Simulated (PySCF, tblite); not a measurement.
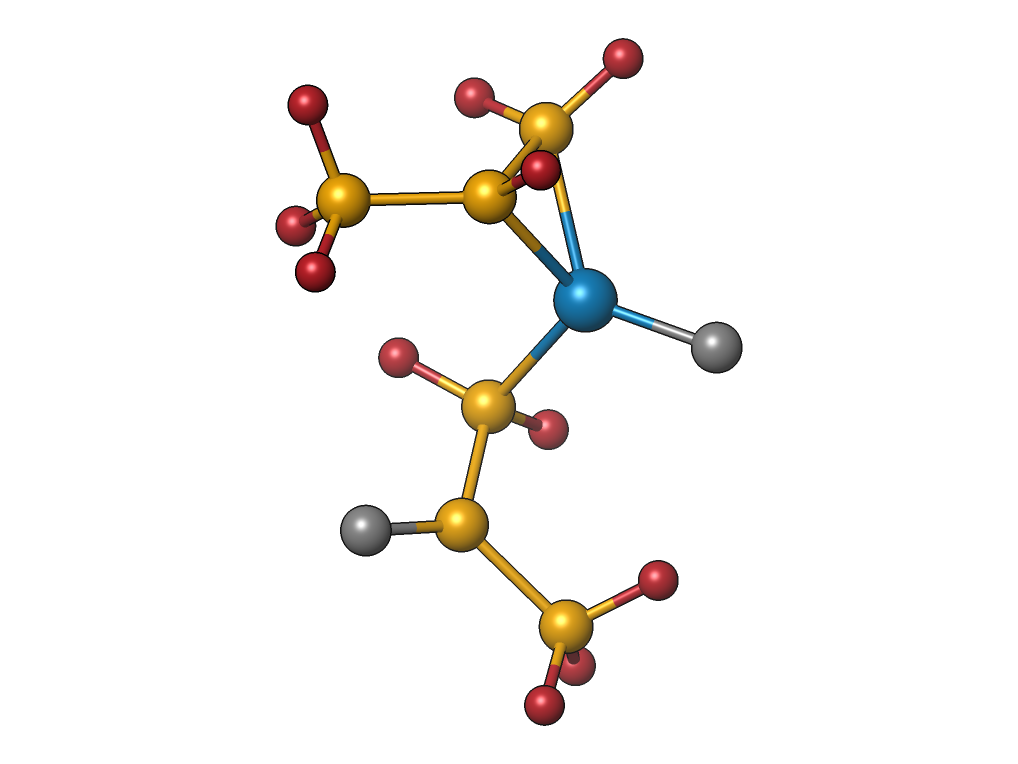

Colours: carbon orange, oxygen grey, phosphorus blue, hydrogen red.

Computed geometry: GFN2-xTB optimisation. A GFN2-xTB frequency run at this geometry shows a minimum.

Which formula does it have?

Answer. C6H11O2P, 20 atoms: 6 carbon, 11 hydrogen, 2 oxygen and 1 phosphorus.

What is its SMILES?

Answer. CC(=O)C[P@@]1(=O)C[C@H]1C

Name functional groups in it.

Answer. Among them: ketone.

Give the symmetry (Schoenflies symbol).

Answer. C1.

The parts below concern this one geometry. Atoms keep their numbers from picture to picture.

### Geometry

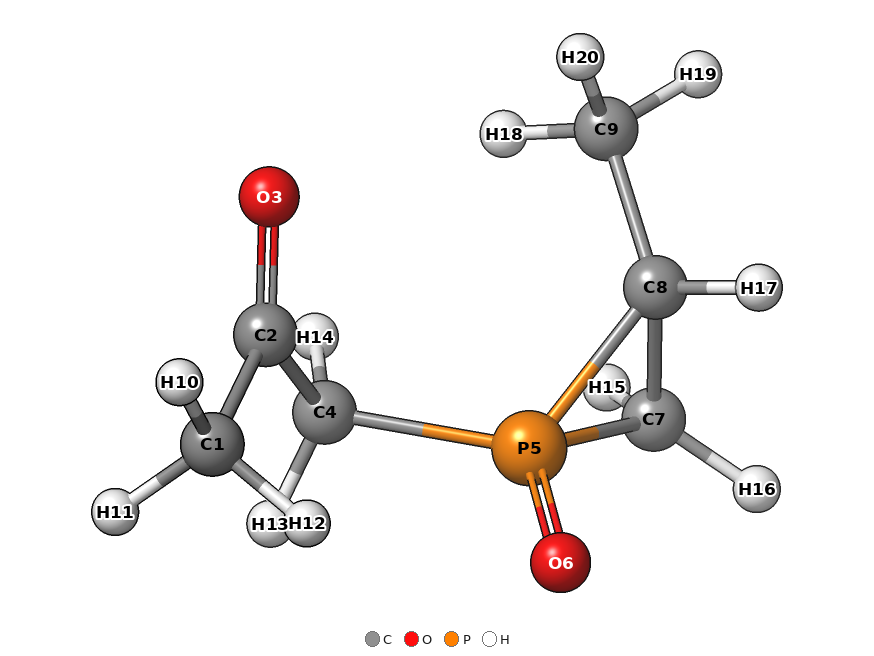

A GFN2-xTB frequency run at this geometry shows a minimum.

Give the bond lengths. Leave out bonds to hydrogen.

```tsv
bond	length (Å)	order
C1–C2	1.496	single
C2–O3	1.204	double
C2–C4	1.515	single
C4–P5	1.842	single
P5–O6	1.471	double
P5–C7	1.809	single
P5–C8	1.808	single
C7–C8	1.569	single
C8–C9	1.505	single
```

### NMR shielding

The questions are on isotropic NMR shieldings of the O atoms. A GFN2-xTB frequency run at this geometry shows a minimum. Properties computed with GIAO PBE0/pcSseg-1 NMR shielding, non-relativistic, gas phase (PySCF 2.14.0).

List the isotropic NMR shieldings of the O atoms.

```csv
atom,σ (ppm)
O3,−336.8
O6,273.2
```

### Quadrupole coupling

A GFN2-xTB frequency run at this geometry shows a minimum. Electric field gradients from the ground-state density, PBE0/pcSseg-1 (PySCF 2.14.0), non-relativistic apart from any core potentials.

Give the largest field-gradient component, the quadrupole coupling constant and the asymmetry for 17O at O3 (Q = −25.6 mb), 17O at O6 (Q = −25.6 mb).

```tsv
atom	V_zz (a.u.)	e²qQ/h (MHz)	η
O3	−1.987	11.95	0.47
O6	0.930	−5.59	0.06
```

### Electronic properties

A GFN2-xTB frequency run at this geometry shows a minimum. Properties computed with PBE0/pcSseg-1, gas phase (PySCF 2.14.0).

Estimate the LUMO energy (Kohn–Sham orbital).

Answer. −0.88 eV.

What is the HOMO energy (Kohn–Sham orbital)?

Answer. −7.12 eV.

Estimate the dipole moment.

Answer. 2.95 D.

The geometry is semi-empirical. Around P such bond lengths and angles can be off by a tenth of an ångström or more and by several degrees, and values that hang on the shape move with them.

Wall time with 20 atoms in the input: PBE0/pcSseg-1 NMR shielding in PySCF, 39 s, on one thread of Arm Neoverse V1. Time covers all that its run computed. The hosts were shared, so the times are rough.
